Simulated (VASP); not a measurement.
# Match the bands to the compounds

P, As and Sb in single layers of one structure, each from an r²SCAN calculation by VASP. They differ in one element alone, P, As and Sb, which stand in one column of the periodic table. Each panel has its zero at its own valence-band top.

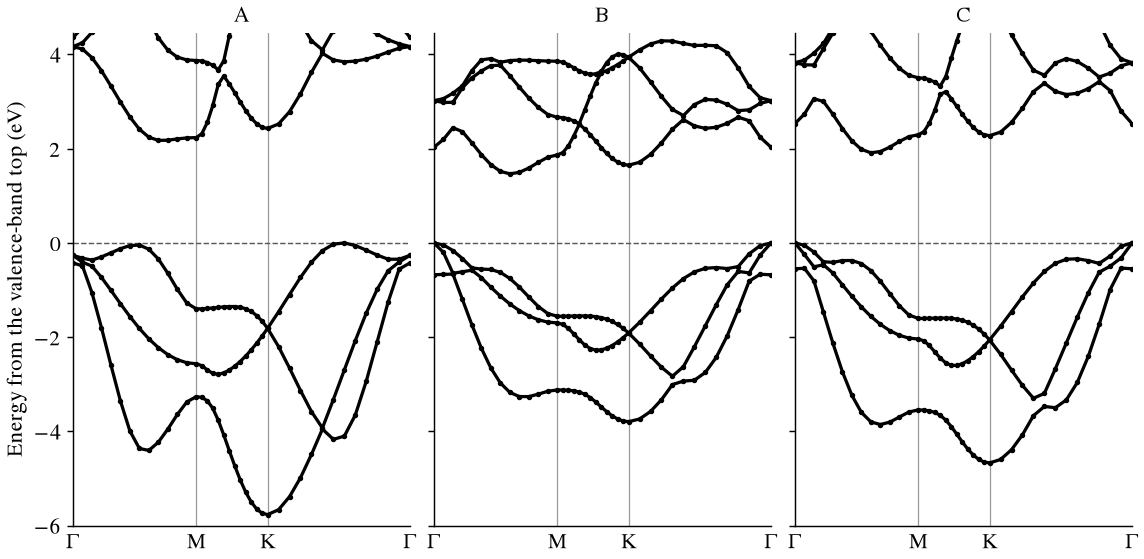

**Which panel shows which compound? The gap falls down the column in these runs.**

A is P, B is Sb and C is As.

| compound | a (Å) | gap on the path (eV) | kind | valence top | conduction bottom |
| --- | --- | --- | --- | --- | --- |
| P | 3.26 | 2.18 | indirect | between Γ and K (about 46 % of the way from Γ) | between M and Γ (about 31 % of the way from M) |
| As | 3.56 | 1.91 | indirect | Γ | between M and Γ (about 38 % of the way from M) |
| Sb | 4.07 | 1.47 | indirect | Γ | between M and Γ (about 38 % of the way from M) |

All three gaps are indirect on this path. Spin–orbit coupling is left out, which matters most for the heaviest of them.

Run times and hardware (VASP, SCF and bands, r2SCAN+rVV10, 2 atoms, cutoff 350 eV), on shared hosts:

| formula | k-mesh | hardware | wall time |
| --- | --- | --- | --- |
| P | 12×12×1 | 4 MPI ranks of Intel Xeon 6975P-C (Granite Rapids) | 19 s |
| As | 12×12×1 | 4 MPI ranks of Intel Xeon Platinum 8175M at 2.50GHz (Skylake/Cascade Lake) | 52 s |
| Sb | 9×9×1 | 4 MPI ranks of Intel Xeon Platinum 8559C (Emerald Rapids) | 42 s |
